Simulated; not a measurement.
**Ta(100) / 5 layers CaO / Ta(100) under bias**

Aim: the current through Ta(100) / 5 layers CaO / Ta(100) against voltage, with the density solved under bias.

Main program and level: unnamed code; plane-wave DFT, PBE+D3(BJ), PAW files; relaxation of a short slab with its lowest layers held; PAW set soft_1, in the first sound run; inputs show where later runs differ.

## (1) The starting structure

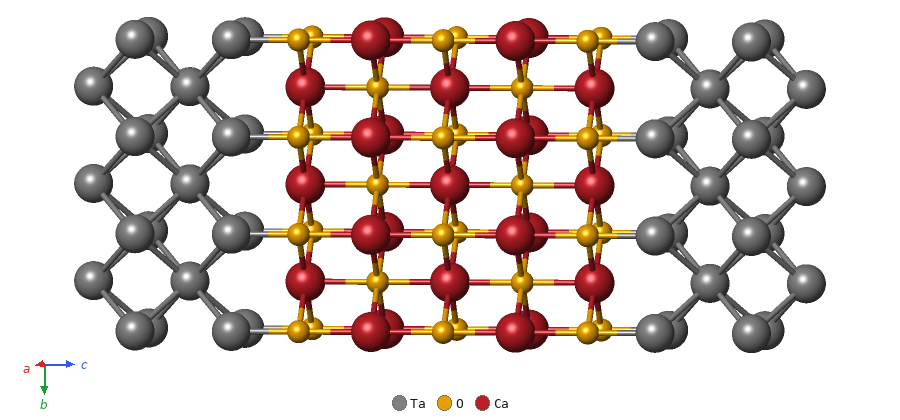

Start, viewed from the side, with the c axis across the page; tantalum grey, oxygen orange, calcium red. 1×3×1 cells are drawn. Some periodic images of atoms are drawn too.

The cell holds 18 atoms: 8 Ta, 5 O and 5 Ca. Its edges and angles: a = 3.303 Å, b = 3.303 Å, c = 39.439 Å, α = 90.0°, β = 90.0°, γ = 90.0°. It derives from CaO and Ta. Vacuum lies along c.

## (2) Relaxation of a short slab

The distances at the junction aren't known in advance. A short slab of four layers a side finds them cheaply; its lowest layers are held. D3(BJ) dispersion is added in case the barrier binds weakly; it also acts between the metal's atoms, where it tends to overbind.

The input, input.yaml:

```yaml
crystal:
  lattice:
    - [3.30256, 0.0, 0.0]
    - [0.0, 3.30256, 0.0]
    - [0.0, 0.0, 39.4391806653]
  atoms:
    - { symbol: Ta, position: [0.5, 0.5, 0.1521329779] }
    - { symbol: Ta, position: [0.0, 0.0, 0.1940020018] }
    - { symbol: Ta, position: [0.5, 0.5, 0.2358710258] }
    - { symbol: Ta, position: [0.0, 0.0, 0.2777400497] }
    - { symbol: O, position: [0.0, 0.0, 0.3363125249] }
    - { symbol: Ca, position: [0.5, 0.5, 0.3363125249] }
    - { symbol: O, position: [0.5, 0.5, 0.3991396402] }
    - { symbol: Ca, position: [0.0, 0.0, 0.3991396402] }
    - { symbol: O, position: [0.0, 0.0, 0.4619667555] }
    - { symbol: Ca, position: [0.5, 0.5, 0.4619667555] }
    - { symbol: O, position: [0.5, 0.5, 0.5247938709] }
    - { symbol: Ca, position: [0.0, 0.0, 0.5247938709] }
    - { symbol: O, position: [0.0, 0.0, 0.5876209862] }
    - { symbol: Ca, position: [0.5, 0.5, 0.5876209862] }
    - { symbol: Ta, position: [0.0, 0.0, 0.6461934613] }
    - { symbol: Ta, position: [0.5, 0.5, 0.6880624853] }
    - { symbol: Ta, position: [0.0, 0.0, 0.7299315092] }
    - { symbol: Ta, position: [0.5, 0.5, 0.7718005332] }
kpoints:
  mp_grid: { grid: [8, 8, 1] }
hamiltonian:
  xc: pbe
  dispersion: d3bj
  pseudopotentials: { kind: paw, paw: { folder: soft_1 } }
scf:
  occupations: { method: fermi_dirac, width: 0.1 }
relax:
  f_tol: 0.03
  max_steps: 80
  constraints: [{ sites: [0, 1] }]
output:
  write_potential: true
  write_density: true
  volumetric_format: npy
```

On the command line:

```bash
> dft run input.yaml --threads 4 --pin off --max-ram 15360MiB --backend cpu --events-out ev --progress --plain --runs-dir out
```

Numbers of over 12 decimals in the logs are rounded to 6 here.

The log of the run:

```text
Warning: crystal.symmetry: narrowed to the stabiliser of the relax constraints — unitary ops 16 → 8; lowered at sites 0, 1, 16, 17 (the operations that carried what is held of a site onto what its image site leaves free; the constrained walk keeps no symmetry that its constraints do not admit)
Engine: dft, aarch64-unknown-linux-gnu
Pseudopotentials: kind: paw
Pseudopotential: Ta, paw, valence charge 13, recommended cutoff 420 eV (normal), soft_1/Ta.paw
Pseudopotential: O, paw, valence charge 6, recommended cutoff 420 eV (normal), soft_1/O.paw
Pseudopotential: Ca, paw, valence charge 10, recommended cutoff 420 eV (normal), soft_1/Ca.paw
Functional definition: PBE
  parameter kappa = 0.804
  parameter beta = 0.066725
  exchange = pbe_x(kappa = kappa, mu = beta*pi^2/3)
  correlation = pbe_c(beta = beta)
Crystal: 18 atoms, lattice volume = 430.159 Å³
Basis set: ecut = 420 eV, 8491 PW (Γ), exchange–correlation on 48×48×540 points (8 copies of the dense FFT grid, shifted against one another)
Bands: 111, of which v1, the nominal top of the filled ones, is band 92 counted from 1 (91 counted from 0)
Symmetry: 8 space group operations
k-points: 15 of 64
Non-local potential: Ta, projectors of the file, l = 0: 3, l = 1: 2, l = 2: 2, l = 3: 1
Non-local potential: O, projectors of the file, l = 0: 2, l = 1: 2, l = 2: 1
Non-local potential: Ca, projectors of the file, l = 0: 3, l = 1: 2, l = 2: 2
PAW form: soft (Blöchl's): semilocal exchange-correlation on the pseudo side does not see the compensation charge
PAW one-centre angular grid: Ta, 590 points (default); XC on 64 Gauss nodes
PAW one-centre angular grid: O, 110 points (default); XC on 64 Gauss nodes
PAW one-centre angular grid: Ca, 110 points (default); XC on 64 Gauss nodes
Initial density: superposition of atomic densities (neutral atoms: chi_scale 0, normalization atom)
Initial wavefunctions: pseudopotential atomic-orbital guess
Functional: x = pbe(κ = 0.804, μ = 0.219515), c = pbe(β = 0.066725)
SCF iter   1: F=—  HF=-91419.833934 eV  |F-HF|=—  |Δ(HF+E_count)|=         —  Δρ=9.11e-2  dr2=1.60e2  ethr=3.10e-3  ⟨swp⟩=16.1  Hψ=10508  notcnv=0
preconditioner: auto → LDOS  [metal: Δε(μ)=0.035 eV  Ē_g=6.490 eV  σ=0.100 eV  W_gap=0.09  n_scr=96 (ndim 8)  ℏωp=15.0 eV  f_vac=0.288  D(μ)=10.68/eV (n_scr^D=70)  β→1.0]
SCF iter   2: F=—  HF=-91462.303923 eV  |F-HF|=—  |Δ(HF+E_count)|=    4.25e1  Δρ=2.41e-1  dr2=4.74e3  ethr=3.10e-3  ⟨swp⟩=17.3  Hψ=19604  notcnv=0  defer=27  recentre
SCF iter   3: F=—  HF=-91409.695015 eV  |F-HF|=—  |Δ(HF+E_count)|=    5.26e1  Δρ=4.81e-2  dr2=8.31e1  ethr=3.10e-3  ⟨swp⟩=15.6  Hψ=10886  notcnv=0  defer=21
SCF iter   4: F=—  HF=-91406.271320 eV  |F-HF|=—  |Δ(HF+E_count)|=    3.42e0  Δρ=1.46e-2  dr2=5.93e0  ethr=3.10e-3  ⟨swp⟩=8.7  Hψ=4524  notcnv=0  defer=21
SCF iter   5: F=—  HF=-91405.384751 eV  |F-HF|=—  |Δ(HF+E_count)|=   8.87e-1  Δρ=5.51e-3  dr2=1.26e0  ethr=3.10e-3  ⟨swp⟩=4.9  Hψ=2951  notcnv=0  defer=8
SCF iter   6: F=—  HF=-91405.290646 eV  |F-HF|=—  |Δ(HF+E_count)|=   9.41e-2  Δρ=1.67e-2  dr2=1.13e0  ethr=6.86e-4  ⟨swp⟩=6.9  Hψ=3699  notcnv=0  defer=19
SCF iter   7: F=—  HF=-91405.090986 eV  |F-HF|=—  |Δ(HF+E_count)|=   2.00e-1  Δρ=3.96e-3  dr2=2.51e-1  ethr=6.14e-4  ⟨swp⟩=5.9  Hψ=3380  notcnv=0  defer=25
SCF iter   8: F=—  HF=-91405.042397 eV  |F-HF|=—  |Δ(HF+E_count)|=   4.86e-2  Δρ=1.55e-3  dr2=1.21e-1  ethr=1.37e-4  ⟨swp⟩=3.5  Hψ=2630  notcnv=0  defer=16
SCF iter   9: F=—  HF=-91405.042079 eV  |F-HF|=—  |Δ(HF+E_count)|=   3.18e-4  Δρ=7.99e-4  dr2=2.14e-2  ethr=6.56e-5  ⟨swp⟩=3.2  Hψ=1969  notcnv=0  defer=20
SCF iter  10: F=—  HF=-91405.039919 eV  |F-HF|=—  |Δ(HF+E_count)|=   2.16e-3  Δρ=4.05e-4  dr2=1.38e-3  ethr=1.16e-5  ⟨swp⟩=3.5  Hψ=2676  notcnv=0  defer=13
SCF iter  11: F=—  HF=-91405.039852 eV  |F-HF|=—  |Δ(HF+E_count)|=   6.63e-5  Δρ=1.89e-4  dr2=1.49e-3  ethr=7.49e-7  ⟨swp⟩=3.1  Hψ=2676  notcnv=0  defer=9
SCF iter  12: F=—  HF=-91405.039870 eV  |F-HF|=—  |Δ(HF+E_count)|=   1.78e-5  Δρ=7.16e-5  dr2=1.14e-4  ethr=7.49e-7  ⟨swp⟩=2.1  Hψ=1902  notcnv=0  defer=8
SCF iter  13: F=-91405.039872 eV  HF=-91405.039873 eV  |F-HF|=1.49e-6  |Δ(HF+E_count)|=   2.80e-6  Δρ=2.20e-5  dr2=3.96e-6  ethr=1.22e-8  ⟨swp⟩=13.9  Hψ=16165  notcnv=0
SCF 1 converged in 13 iterations: F = -91405.039872 eV  dr2 = 3.96e-6
  Residual-converged pass: ⟨swp⟩=1.1  Hψ=1726  notcnv=0  max |occ|·‖R‖ = 7.0e-9 eV (tolerance 1.0e-8 eV)  dr2=3.96e-6  dr2_onsite=4.51e-8  max |Δocc| = 4.3e-11
  greatest PAW one-centre occupation: 0.999 electrons in one spin orbital (limit 2), on the Ta atom at site 16 (counted from 0), in its partial waves of l = 0
relax step   1: F+E_penalty+E_count = -91405.03987157 eV  Δ(F+E_penalty+E_count) = +0.000e0 eV  max|allowed force component| = 9.895e-1 eV/Å  Δτ_max = 0.0000 Å  (13 SCF iters, dr2 threshold 2.25e-5 eV, accepted)
Initial density: handed on by an earlier stage of this run
Initial wavefunctions: those handed on with the density
SCF iter   1: F=—  HF=-91405.324505 eV  |F-HF|=—  |Δ(HF+E_count)|=         —  Δρ=9.92e-3  dr2=6.77e0  ethr=3.10e-3  ⟨swp⟩=9.1  Hψ=4913  notcnv=0  defer=9
preconditioner: auto → LDOS  [metal: Δε(μ)=0.010 eV  Ē_g=6.979 eV  σ=0.100 eV  W_gap=0.02  n_scr=96 (ndim 8)  ℏωp=16.0 eV  f_vac=0.294  D(μ)=11.49/eV (n_scr^D=78)  β→1.0]
SCF iter   2: F=—  HF=-91405.191033 eV  |F-HF|=—  |Δ(HF+E_count)|=   1.33e-1  Δρ=4.47e-3  dr2=2.90e-1  ethr=3.10e-3  ⟨swp⟩=3.2  Hψ=2113  notcnv=0  defer=12
SCF iter   3: F=—  HF=-91405.168899 eV  |F-HF|=—  |Δ(HF+E_count)|=   2.21e-2  Δρ=1.75e-3  dr2=4.60e-2  ethr=1.57e-4  ⟨swp⟩=2.3  Hψ=2537  notcnv=0  defer=13
SCF iter   4: F=—  HF=-91405.164727 eV  |F-HF|=—  |Δ(HF+E_count)|=   4.17e-3  Δρ=9.08e-4  dr2=7.55e-3  ethr=2.50e-5  ⟨swp⟩=2.2  Hψ=2371  notcnv=0  defer=12
SCF iter   5: F=—  HF=-91405.164530 eV  |F-HF|=—  |Δ(HF+E_count)|=   1.98e-4  Δρ=8.33e-4  dr2=3.58e-3  ethr=4.10e-6  ⟨swp⟩=2.4  Hψ=2280  notcnv=0  defer=12
SCF iter   6: F=—  HF=-91405.163926 eV  |F-HF|=—  |Δ(HF+E_count)|=   6.03e-4  Δρ=2.03e-4  dr2=5.56e-4  ethr=1.95e-6  ⟨swp⟩=2.5  Hψ=2462  notcnv=0  defer=12
SCF iter   7: F=—  HF=-91405.163889 eV  |F-HF|=—  |Δ(HF+E_count)|=   3.75e-5  Δρ=8.71e-5  dr2=1.09e-4  ethr=3.02e-7  ⟨swp⟩=2.2  Hψ=2306  notcnv=0  defer=11
SCF iter   8: F=-91405.163876 eV  HF=-91405.163893 eV  |F-HF|=1.68e-5  |Δ(HF+E_count)|=   3.73e-6  Δρ=6.26e-5  dr2=2.27e-5  ethr=3.33e-8  ⟨swp⟩=12.7  Hψ=15636  notcnv=0
SCF 2 converged in 8 iterations: F = -91405.163876 eV  dr2 = 2.27e-5
  greatest PAW one-centre occupation: 0.999 electrons in one spin orbital (limit 2), on the Ta atom at site 1 (counted from 0), in its partial waves of l = 0
[...]
SCF iter   4: F=—  HF=-91405.242447 eV  |F-HF|=—  |Δ(HF+E_count)|=   7.62e-3  Δρ=1.54e-3  dr2=1.95e-2  ethr=5.76e-5  ⟨swp⟩=2.1  Hψ=2704  notcnv=0  defer=10
SCF iter   5: F=—  HF=-91405.241045 eV  |F-HF|=—  |Δ(HF+E_count)|=   1.40e-3  Δρ=6.84e-4  dr2=4.88e-3  ethr=1.06e-5  ⟨swp⟩=2.1  Hψ=2273  notcnv=0  defer=9
SCF iter   6: F=—  HF=-91405.240659 eV  |F-HF|=—  |Δ(HF+E_count)|=   3.87e-4  Δρ=1.24e-4  dr2=3.05e-4  ethr=2.65e-6  ⟨swp⟩=2.4  Hψ=2403  notcnv=0  defer=9
SCF iter   7: F=—  HF=-91405.240654 eV  |F-HF|=—  |Δ(HF+E_count)|=   4.66e-6  Δρ=9.29e-5  dr2=7.32e-5  ethr=1.66e-7  ⟨swp⟩=2.2  Hψ=2311  notcnv=0  defer=9
SCF iter   8: F=-91405.240627 eV  HF=-91405.240657 eV  |F-HF|=3.03e-5  |Δ(HF+E_count)|=   3.10e-6  Δρ=9.22e-5  dr2=3.84e-5  ethr=2.24e-8  ⟨swp⟩=13.9  Hψ=17189  notcnv=0
SCF 3 converged in 8 iterations: F = -91405.240627 eV  dr2 = 3.84e-5
relax step   3: F+E_penalty+E_count = -91405.24062704 eV  Δ(F+E_penalty+E_count) = -7.675e-2 eV  max|allowed force component| = 3.752e-1 eV/Å  Δτ_max = 0.1943 Å  (8 SCF iters, dr2 threshold 4.11e-5 eV, accepted)
[...]
relax step   4: F+E_penalty+E_count = -91405.31749043 eV  Δ(F+E_penalty+E_count) = -7.686e-2 eV  max|allowed force component| = 1.288e-1 eV/Å  Δτ_max = 0.2000 Å  (9 SCF iters, dr2 threshold 3.01e-5 eV, accepted)
[...]
relax step   5: F+E_penalty+E_count = -91405.35854526 eV  Δ(F+E_penalty+E_count) = -4.105e-2 eV  max|allowed force component| = 6.067e-2 eV/Å  Δτ_max = 0.1951 Å  (10 SCF iters, dr2 threshold 1.96e-6 eV, accepted)
[...]
relax step   6: F+E_penalty+E_count = -91405.36843864 eV  Δ(F+E_penalty+E_count) = -9.893e-3 eV  max|allowed force component| = 7.180e-2 eV/Å  Δτ_max = 0.1677 Å  (12 SCF iters, accepted)
[...]
relax step   7: F+E_penalty+E_count = -91405.36904440 eV  Δ(F+E_penalty+E_count) = -6.058e-4 eV  max|allowed force component| = 3.551e-2 eV/Å  Δτ_max = 0.0112 Å  (7 SCF iters, dr2 threshold 1.14e-6 eV, accepted)
SCF iter   1: F=—  HF=-91405.369146 eV  |F-HF|=—  |Δ(HF+E_count)|=         —  Δρ=2.33e-4  dr2=3.46e-3  ethr=1.44e-5  ⟨swp⟩=2.0  Hψ=2781  notcnv=0  defer=12
preconditioner: auto → LDOS  [metal: Δε(μ)=0.013 eV  Ē_g=7.103 eV  σ=0.100 eV  W_gap=0.03  n_scr=96 (ndim 8)  ℏωp=16.0 eV  f_vac=0.311  D(μ)=12.39/eV (n_scr^D=88)  β→1.0]
SCF iter   2: F=—  HF=-91405.369071 eV  |F-HF|=—  |Δ(HF+E_count)|=   7.48e-5  Δρ=1.09e-4  dr2=2.05e-4  ethr=1.88e-6  ⟨swp⟩=1.8  Hψ=1934  notcnv=0  defer=12
SCF iter   3: F=—  HF=-91405.369061 eV  |F-HF|=—  |Δ(HF+E_count)|=   1.01e-5  Δρ=4.92e-5  dr2=2.36e-5  ethr=1.11e-7  ⟨swp⟩=2.0  Hψ=2730  notcnv=0  defer=12
SCF iter   4: F=—  HF=-91405.369156 eV  |F-HF|=—  |Δ(HF+E_count)|=   9.56e-5  Δρ=2.76e-5  dr2=3.85e-6  ethr=1.28e-8  ⟨swp⟩=2.0  Hψ=2965  notcnv=0  defer=12
SCF iter   5: F=—  HF=-91405.369156 eV  |F-HF|=—  |Δ(HF+E_count)|=   1.56e-7  Δρ=1.50e-5  dr2=1.08e-6  ethr=2.09e-9  ⟨swp⟩=2.8  Hψ=2381  notcnv=0  defer=12
SCF iter   6: F=-91405.369156 eV  HF=-91405.369156 eV  |F-HF|=2.61e-8  |Δ(HF+E_count)|=   4.16e-8  Δρ=3.54e-6  dr2=9.78e-8  ethr=5.43e-11  ⟨swp⟩=9.5  Hψ=12920  notcnv=0
SCF 8 converged in 6 iterations: F = -91405.369156 eV  dr2 = 9.78e-8
relax step   8: F+E_penalty+E_count = -91405.36915605 eV  Δ(F+E_penalty+E_count) = -1.117e-4 eV  max|allowed force component| = 3.654e-3 eV/Å  Δτ_max = 0.0055 Å  (6 SCF iters, accepted)
NSCF: frozen V_eff on 15 k-points
the band table was solved once a step of the walk had ended and its energy, with any forces and stress, was formed, with the checks that follow a solve (8477 applications of the Hamiltonian). They found nothing against the state; the energy, forces and stress were not computed again (output.eigenvalues in the input reference)
WARN: The output density's exchange-correlation potential varies sharply where the density is thin. Do not read a vacuum level from v_tot or v_xc, or from such a field of the output density. On a cell that repeats whose density bears no net charge and no dipole along the vacuum's axis use v_es (v_loc + v_h of the components); under efield.dipole_correction with no amplitude use v_es + v_field, which holds any externa [...]
SCF converged after 6 iterations
Free energy (F): -91405.369156 eV
Harris-Foulkes:  -91405.369156 eV  (|F-HF|=2.61e-8)
Internal energy: -91404.962816 eV  (E = F + TS)
E sigma→0 (E₀):  -91405.165986 eV
Entropy (-TS):   -0.406340 eV (-22.574 meV/atom)
Fermi energy:    8.631249 eV
--- Per-component energies (eV) ---
  E_band       = -2616.857536
  E_kinetic    = 5279.572693
  E_local      = -219188.211419  (includes V_loc(G=0)·N_el)
  E_nonlocal   = 626.250014
  E_hartree    = 107598.365783
  E_xc         = -3575.477842
  E_vxc        = -3130.476037  (∫ρ·V_xc dr)
  E_paw        = -71576.881805  (= ΣΔE_a)
  E_vpaw       = -1400.752125  (= ΣTr[D̂ρ^β])
  E_aug_tail   = 0.004530  (compensation charges beyond the density's cutoff)
  E_ewald      = 89438.428650
  E_disp       = -7.013421  (pairwise vdW)
  E_smearing   = -0.406340  (= −TS)
  E_closure    = 0.000000  (closes the sum)
  Σ components = -91405.369156   (vs F -91405.369156, Δ=0.00e0)
--- Forces (eV/Å), atoms counted from 1 ---
  atom   1  Ta    -0.00000000     0.00000000     0.85957836
  atom   2  Ta     0.00000000     0.00000000    -0.86163773
  atom   3  Ta    -0.00000000     0.00000000     0.00054520
  atom   4  Ta     0.00000000     0.00000000    -0.00048017
  atom   5  O      0.00000000     0.00000000     0.00241462
  atom   6  Ca    -0.00000000     0.00000000    -0.00222602
  atom   7  O     -0.00000000     0.00000000     0.00071072
  atom   8  Ca    -0.00000000     0.00000000    -0.00081193
  atom   9  O     -0.00000000     0.00000000    -0.00095031
  atom  10  Ca    -0.00000000     0.00000000     0.00167329
  atom  11  O      0.00000000     0.00000000     0.00240506
  atom  12  Ca     0.00000000     0.00000000    -0.00299336
  atom  13  O      0.00000000     0.00000000     0.00365400
  atom  14  Ca    -0.00000000     0.00000000    -0.00195773
  atom  15  Ta    -0.00000000     0.00000000    -0.00014547
  atom  16  Ta     0.00000000     0.00000000     0.00039847
  atom  17  Ta     0.00000000     0.00000000     0.00039955
  atom  18  Ta    -0.00000000     0.00000000    -0.00047724
  max |Σ_I F_I| component: 9.93e-5 eV/Å
--- Band table (eV; the first three rows and the last of 15) ---
  k-point 0: bands = [... 88 lower, 9.0545, 9.0575, 9.0575, 9.1312, 9.1842, 9.1842, 9.2568, 9.3186, ... 15 higher]
  k-point 1: bands = [... 88 lower, 8.5274, 8.6108, 8.6735, 8.8028, 9.2748, 9.2786, 9.3194, 9.4784, ... 15 higher]
  k-point 2: bands = [... 88 lower, 7.8956, 8.0125, 8.4998, 8.6240, 9.0618, 9.0994, 9.1567, 9.2325, ... 15 higher]
  k-point 14: bands = [... 88 lower, 7.9041, 7.9041, 7.9453, 7.9453, 8.9162, 8.9162, 9.2540, 9.2540, ... 15 higher]
--- Relaxed structure (8 steps of the walk, 8 accepted, 0 SCFs on fresh bases) ---
  F+E_penalty+E_count = -91405.36915605 eV   max|allowed force component| = 3.654e-3 eV/Å
  atoms:
    - { symbol: Ta, position: [0.500000, 0.500000, 0.152133] }
    - { symbol: Ta, position: [0.0, 0.0, 0.194002] }
    - { symbol: Ta, position: [0.500000, 0.500000, 0.235801] }
    - { symbol: Ta, position: [0, 0.0, 0.274172] }
    - { symbol: O, position: [0, 0.0, 0.329639] }
    - { symbol: Ca, position: [0.500000, 0.500000, 0.330485] }
    - { symbol: O, position: [0.500000, 0.500000, 0.391666] }
    - { symbol: Ca, position: [0, 0.0, 0.391767] }
    - { symbol: O, position: [0, 0.0, 0.452916] }
    - { symbol: Ca, position: [0.500000, 0.500000, 0.452925] }
    - { symbol: O, position: [0.500000, 0.500000, 0.514151] }
    - { symbol: Ca, position: [0, 0.0, 0.514089] }
    - { symbol: O, position: [0, 0.0, 0.576197] }
    - { symbol: Ca, position: [0.500000, 0.500000, 0.575363] }
    - { symbol: Ta, position: [0, 0.0, 0.631557] }
    - { symbol: Ta, position: [0.500000, 0.500000, 0.670201] }
    - { symbol: Ta, position: [0, 0.0, 0.712490] }
    - { symbol: Ta, position: [0.500000, 0.500000, 0.750425] }
```

It took 3.8 min on 4 threads of Arm Neoverse V1, shared host; peak memory 1.4 GiB.

Relaxation path:

| step | energy less that of the first step (eV) | largest force component (eV/Å) |
| --- | --- | --- |
| 1 | 0.0000 | 0.9895 |
| 2 | -0.1240 | 0.8112 |
| 3 | -0.2008 | 0.3752 |
| 4 | -0.2776 | 0.1288 |
| 5 | -0.3187 | 0.0607 |
| 6 | -0.3286 | 0.0718 |
| 7 | -0.3292 | 0.0355 |
| 8 | -0.3293 | 0.0037 |

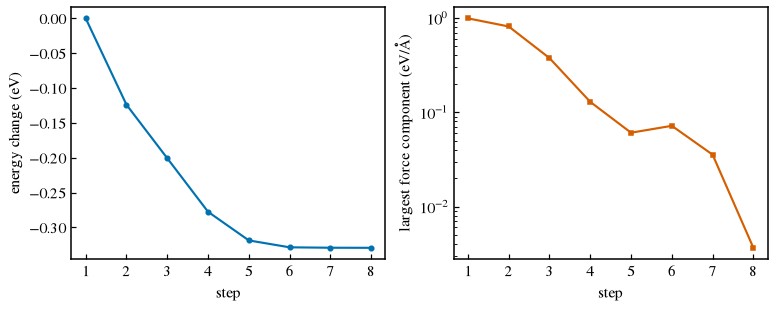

Energy and largest force along the relaxation.

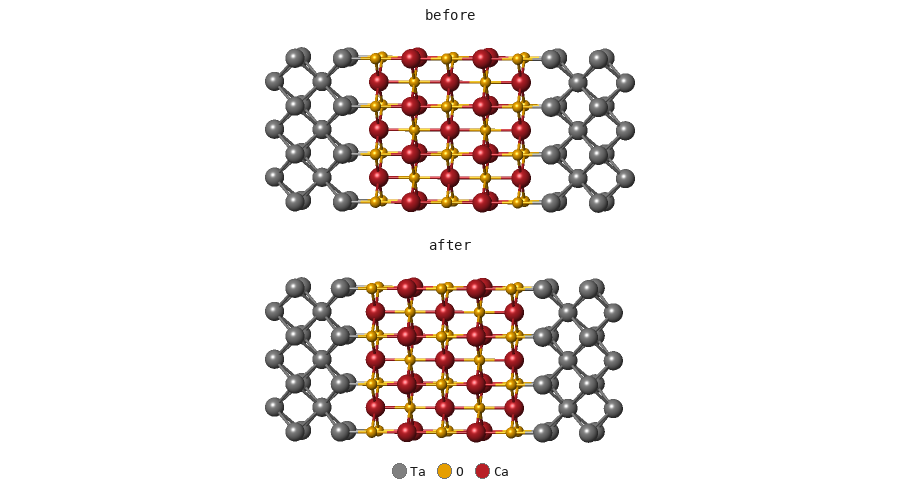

The structure before and after the relaxation, drawn at the same scale.

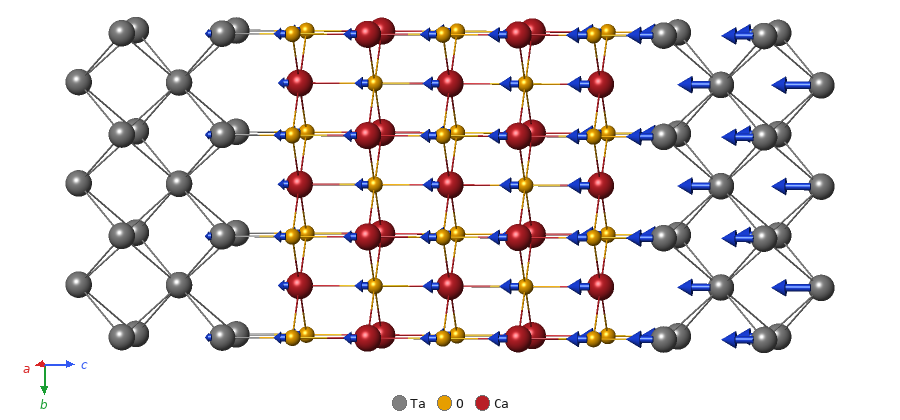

Displacements in the relaxation, exaggerated; the longest in the cell stands for 0.84 Å. 1×3×1 cells are drawn. Some periodic images of atoms are drawn too.

The atoms that moved most (Å):

| atom | dx | dy | dz | length |
| --- | --- | --- | --- | --- |
| Ta18 | 0.000 | 0.000 | -0.843 | 0.843 |
| Ta16 | 0.000 | 0.000 | -0.704 | 0.704 |
| Ta17 | 0.000 | 0.000 | -0.688 | 0.688 |
| Ta15 | 0.000 | 0.000 | -0.577 | 0.577 |
| Ca14 | 0.000 | 0.000 | -0.483 | 0.483 |
| O13 | 0.000 | 0.000 | -0.451 | 0.451 |
| Ca12 | 0.000 | 0.000 | -0.422 | 0.422 |
| O11 | 0.000 | 0.000 | -0.420 | 0.420 |

Numbers from this step:

* free energy: -91405.3692 eV
* energy at zero smearing: -91405.1660 eV
* Fermi energy: 8.631 eV

The largest force component on a free atom ends at 0.0037 eV/Å, under the tolerance of 0.03, after 8 steps.

(Continued in part 2 of 2.)

[Logs are printed without paths, hosts, clocks, repeated set-up lines and the standing remarks that a program may print on its own settings, such as how far it seeks lower states.]

[Hosts, paths, dates, database ids (printed as entryN), source tags and the programs' standing remarks are cut or masked in the printed files.]
